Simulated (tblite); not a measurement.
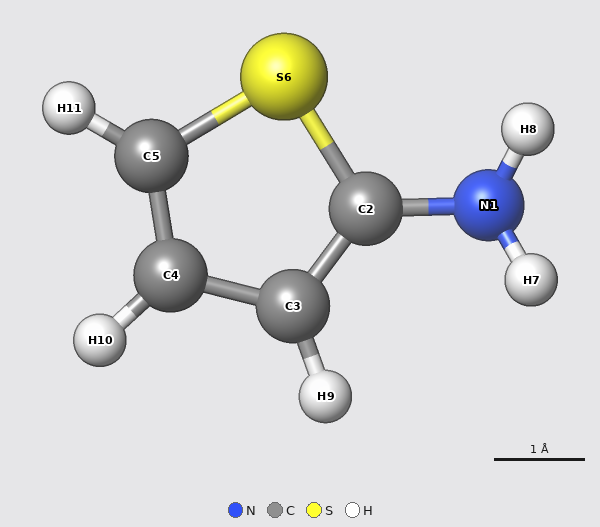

*The starting structure (ball-and-stick view, seen on its broad side; atoms are numbered from 1 in the order of the input).*

Bond lengths as drawn: C–C 1.35 to 1.41 Å, C–H 1.07 to 1.08 Å, C–N 1.38 Å, C–S 1.73 to 1.74 Å and H–N 1.01 Å.

Molecular dynamics, with input and output: C4H5NS

The run: molecular dynamics of C4H5NS (2-thiophenamine). Method and program: GFN2-xTB Langevin dynamics, gas phase (tblite 0.8.0).

### The input
```
{"job": {"dt": 1.5, "steps": 8000, "equilibration": 400, "friction": 0.005, "h_mass": 4.0, "temperature": 500, "xc": "GFN2-xTB", "basis": "xTB", "kind": "md"}, "charge": 0, "multiplicity": 1}
N      2.076669     0.437928    -0.162962
C      0.714614     0.259888    -0.035533
C     -0.011561    -0.874635    -0.244782
C     -1.403965    -0.663547    -0.109757
C     -1.723557     0.613431     0.201080
S     -0.316111     1.610520     0.339173
H      2.624395    -0.399995    -0.037416
H      2.452511     1.240911     0.317173
H      0.430697    -1.823398    -0.489621
H     -2.134279    -1.442375    -0.240054
H     -2.687714     1.051954     0.358846
```

The first line tells a small driver script what to run in tblite; the rest is the geometry in Å.

Run on 1 CPU thread, shared host.

Launched with:
```bash
OMP_NUM_THREADS=1 python <driver script> task.json out
```

### The program's output
```
t/fs     T/K   E - E0/eV
     0.0    430.8     0.0000
   525.0    561.4     0.4705
  1050.0    706.3     0.6629
  1575.0    675.7     0.7164
  2100.0    418.5     0.6361
  2625.0    268.3     0.3965
  3150.0    866.2     0.8092
  3675.0    458.5     0.5651
  4200.0    439.0     0.6159
  4725.0    513.0     1.0585
  5250.0    357.7     0.5836
  5775.0    608.9     0.6030
  6300.0    511.8     0.8069
  6825.0    502.9     0.5983
  7350.0    602.6     0.3742
  7875.0    633.4     0.4360
  8400.0    595.2     0.5676
  8925.0    479.8     0.4651
  9450.0    469.4     0.5921
  9975.0    519.1     0.4027
 10500.0    532.2     0.6126
 11025.0    584.8     0.5623
 11550.0    346.0     0.4004
 12075.0    414.8     0.7027
 12600.0    531.8     0.5038
```

### Trajectory as extended XYZ (Å, eV, eV/Å), 9 of the 25 frames kept, from step=0 to step=8400
```
11
Properties=species:S:1:pos:R:3:forces:R:3 step=0 time_fs=0.0 energy=-469.42470 temperature=430.8
N     2.0767    0.4379   -0.1630    0.0000   0.0000   0.0000
C     0.7146    0.2599   -0.0355    0.0000  -0.0020  -0.0010
C    -0.0116   -0.8746   -0.2448    0.0000   0.0000   0.0000
C    -1.4040   -0.6635   -0.1098    0.0010   0.0010  -0.0010
C    -1.7236    0.6134    0.2011    0.0000  -0.0010   0.0000
S    -0.3161    1.6105    0.3392   -0.0030   0.0010   0.0020
H     2.6244   -0.4000   -0.0374    0.0000   0.0000   0.0000
H     2.4525    1.2409    0.3172    0.0010   0.0000   0.0000
H     0.4307   -1.8234   -0.4896    0.0000   0.0000   0.0000
H    -2.1343   -1.4424   -0.2401    0.0000   0.0000   0.0010
H    -2.6877    1.0520    0.3588    0.0010   0.0010  -0.0010
11
Properties=species:S:1:pos:R:3:forces:R:3 step=1050 time_fs=1575.0 energy=-468.70832 temperature=675.7
N    -0.9896    6.6538   -2.6376    0.3050  -0.6610  -2.1980
C    -0.7179    6.0536   -1.4735   -0.6260  -0.3130   3.2650
C    -0.9164    6.5179   -0.1688    0.6130  -2.2920  -0.7130
C    -0.7347    5.4534    0.8129   -0.0530   3.5760   1.8580
C    -0.4515    4.2442    0.3567    0.2880   0.0850  -1.0300
S    -0.2035    4.4188   -1.3264    0.0390  -1.4440  -2.3260
H    -1.3800    7.5438   -2.6127   -0.5300   1.7490   0.4590
H    -1.4071    6.1596   -3.4295    0.5370  -0.3260   0.5970
H    -1.2315    7.4935    0.0593   -0.1810   0.7420   0.3100
H    -0.6517    5.8128    1.8744   -0.6340  -0.8310  -0.9520
H    -0.3957    3.2457    0.6883    0.2420  -0.2860   0.7280
11
Properties=species:S:1:pos:R:3:forces:R:3 step=2100 time_fs=3150.0 energy=-468.61547 temperature=866.2
N    -2.8724    5.7545    3.5469    0.8080  -3.1720   0.8220
C    -2.1375    4.5708    3.1033   -0.2760   1.2900  -0.1000
C    -1.3634    3.7457    3.9068   -0.4390   0.9520  -2.6620
C    -0.5433    2.8953    3.1268   -0.3340  -0.4200  -0.1370
C    -0.8031    2.9986    1.8203   -1.0530   1.1880  -0.4020
S    -1.9912    4.2006    1.3038    0.5870  -0.4120   3.0110
H    -3.3419    5.4336    4.4400    0.3350   0.9970  -1.3770
H    -3.4876    6.0850    2.8243   -0.3220   0.0370   0.0750
H    -1.0652    3.9981    4.8551   -0.1240   0.2900   2.0590
H     0.1738    2.1344    3.4164   -0.2030   0.4340   0.4700
H    -0.2101    2.6298    1.0776    1.0200  -1.1840  -1.7580
11
Properties=species:S:1:pos:R:3:forces:R:3 step=3150 time_fs=4725.0 energy=-468.36623 temperature=513.0
N    -3.3158    5.4543    2.1309    2.4400   1.7370  -0.2540
C    -3.9245    4.8842    3.1844   -0.6770  -0.7110   2.2590
C    -4.8447    3.8808    3.2051    0.0680   0.7480  -2.3960
C    -5.3453    3.4876    4.4116   -2.1430  -1.5650   2.0060
C    -4.7683    4.1971    5.4160    0.6980   0.0490   2.3160
S    -3.4828    5.2654    4.8575   -1.0590  -0.5340  -0.1400
H    -2.7397    6.3508    2.5269   -1.1160  -2.7690  -1.6910
H    -2.7986    4.6746    1.6485   -0.0600   1.7210   0.1520
H    -5.3034    3.5997    2.2878   -0.0790  -0.4320  -0.5870
H    -6.2482    2.6867    4.4548    2.2790   1.9880   0.3020
H    -4.8046    4.1743    6.5595   -0.3510  -0.2320  -1.9660
11
Properties=species:S:1:pos:R:3:forces:R:3 step=4200 time_fs=6300.0 energy=-468.61782 temperature=511.8
N    -3.2390    3.3061    4.7807    0.7140  -0.1600  -1.6630
C    -4.0814    4.4091    4.6815    0.3250   0.8530  -0.0560
C    -5.2608    4.5391    5.3208   -1.3580   0.5090  -0.5310
C    -5.9339    5.8075    5.0042   -0.2360  -1.1130   0.8970
C    -5.2857    6.6199    4.1118    0.2440  -0.9950   1.3410
S    -3.6972    5.9075    3.6432   -1.8180  -0.5730   1.2650
H    -2.2405    3.5135    4.6212   -0.4060   0.3930   0.6360
H    -3.4012    2.7415    3.9324   -0.3170  -0.3260   0.5210
H    -5.8198    3.7234    5.8866    1.2250   1.2940  -0.7020
H    -6.8987    5.8982    5.6109    1.3330   0.6460  -1.4350
H    -5.5513    7.6515    3.9049    0.2940  -0.5280  -0.2720
11
Properties=species:S:1:pos:R:3:forces:R:3 step=5250 time_fs=7875.0 energy=-468.98874 temperature=633.4
N    -2.9649    4.1518    2.6086   -0.8720  -1.0100  -0.9660
C    -4.2304    4.7179    2.6053    0.3990   1.0790   1.0810
C    -5.4259    4.1044    2.7333   -1.5180   1.0610  -1.1190
C    -6.5274    5.0574    2.6234    0.1480  -1.5720   0.2590
C    -6.1406    6.3420    2.6252    0.2800   0.3310   0.2740
S    -4.4135    6.4880    2.6588    0.2620  -0.8330  -0.1270
H    -3.1500    3.1582    2.5948    0.3010  -0.4650  -0.3070
H    -2.3507    4.2878    3.3679    0.6020   0.8990   0.8800
H    -5.6853    3.0593    2.6683    0.5160   0.0260   0.1350
H    -7.5176    4.5984    2.5492    0.2460   0.8200   0.1740
H    -6.6372    7.2907    2.7313   -0.3640  -0.3360  -0.2830
11
Properties=species:S:1:pos:R:3:forces:R:3 step=6300 time_fs=9450.0 energy=-468.83259 temperature=469.4
N    -3.3203    7.6464    4.1034    0.3220  -0.6350   0.6880
C    -4.0487    7.2576    3.0067   -2.6990   0.4120   0.6860
C    -3.8532    6.7790    1.7885    2.0850  -0.9790  -2.3800
C    -4.9564    6.3145    1.0369   -2.0870  -0.1740   0.2960
C    -6.1876    6.4714    1.6836    4.5120   1.0470   0.1410
S    -5.8653    7.3674    3.1545    0.3450  -0.4800   0.4280
H    -2.4387    7.1130    4.2032   -0.6300   0.5390  -0.1130
H    -3.9155    7.5191    4.9398    0.7020   0.3220  -0.4810
H    -2.8760    6.6646    1.2785   -0.4240   0.0870   0.7510
H    -4.8064    5.8222    0.0650   -0.2760   0.3380   0.6840
H    -7.1583    6.2486    1.4756   -1.8510  -0.4770  -0.7020
11
Properties=species:S:1:pos:R:3:forces:R:3 step=7350 time_fs=11025.0 energy=-468.86236 temperature=584.8
N    -2.3797    9.1828    3.3176   -1.9880  -0.5810  -3.0990
C    -2.4510    8.4542    2.1040    0.6190  -1.8020  -0.7560
C    -1.7535    7.2935    1.7086    0.9050   1.2330   1.1430
C    -2.1738    6.7419    0.4679    0.2550   0.4620   0.9270
C    -3.1454    7.4488   -0.1147   -1.7550   0.6700  -1.5570
S    -3.6359    8.8251    0.8082    0.6420   0.0060   1.2680
H    -1.6417    8.8937    3.8647    1.7860  -0.3720   1.2640
H    -2.4384   10.1359    3.0350    0.1000   0.8390   0.5770
H    -0.7647    6.9349    2.1854   -2.0020   0.5560  -0.4500
H    -1.7330    5.8536    0.1173    0.2700  -0.6650  -0.5310
H    -3.7593    7.3727   -1.0604    1.1670  -0.3450   1.2130
11
Properties=species:S:1:pos:R:3:forces:R:3 step=8400 time_fs=12600.0 energy=-468.92095 temperature=531.8
N    -2.3658    8.5995    1.2131   -0.5510  -1.7520  -0.4850
C    -3.1020    7.6004    0.6454   -0.5780  -0.3340   1.3400
C    -3.7056    6.5493    1.2994    0.4810   0.4590   1.0440
C    -4.4644    5.7006    0.4555    0.1390  -0.1310   0.4260
C    -4.4685    6.2305   -0.7934   -0.8670  -0.6910  -0.5770
S    -3.6001    7.6725   -0.9572    0.4030   0.7950  -1.3770
H    -2.4749    8.7675    2.1552   -0.0390   0.4650   1.8670
H    -1.9034    9.1931    0.6206    1.0530   1.6240  -1.1760
H    -3.6162    6.5745    2.3955   -0.0710  -0.7530  -0.6750
H    -4.8763    4.7194    0.7676    0.1650   1.1100  -0.3610
H    -5.0225    6.0352   -1.6859   -0.1360  -0.7930  -0.0260
```

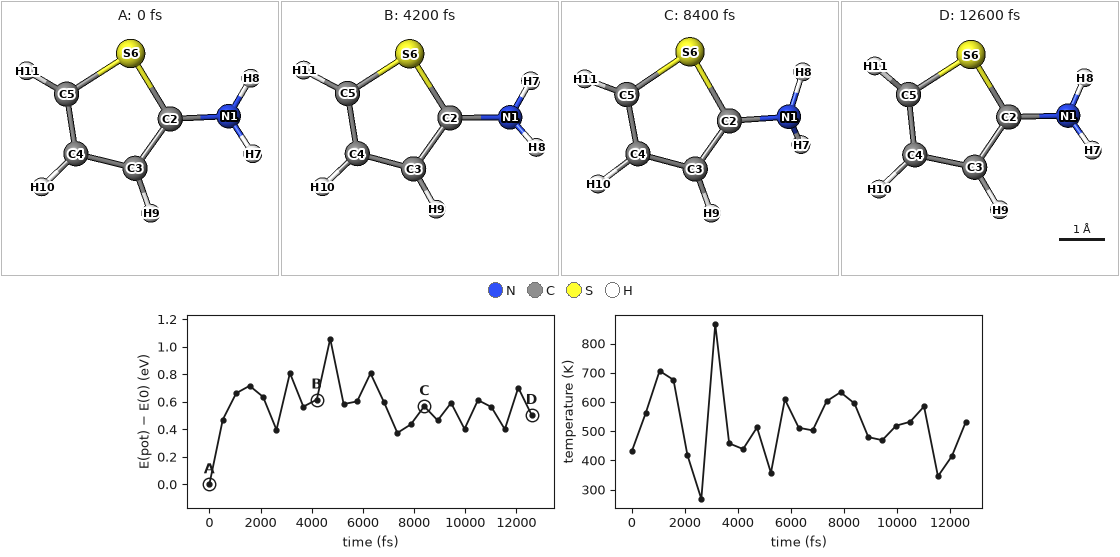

*Frames of the molecular dynamics (ball-and-stick, seen at a tilt) above the curves, on which the letters mark them.*

The trajectory kept here has 25 frames over 12600 fs. The temperature starts at 431 K, ranges from 268 to 866 K and averages 517 K over the second half. The potential energy ends 0.504 eV above its first value. After an unweighted best fit of the last frame on the first, the root-mean-square displacement is 0.17 Å, and H8 has moved furthest (0.34 Å).

### Key numbers

```json
{"quantity": "outcome", "value": "finished"}
{"quantity": "mean temperature over the second half", "value": "517 K"}
{"quantity": "trajectory", "value": "25 frames kept, 12600 fs"}
{"quantity": "wall time", "value": "31 s"}
{"quantity": "peak memory", "value": "0.48 GiB"}
```

Hardware: one thread of Arm Neoverse V2. The machine was shared with other jobs.
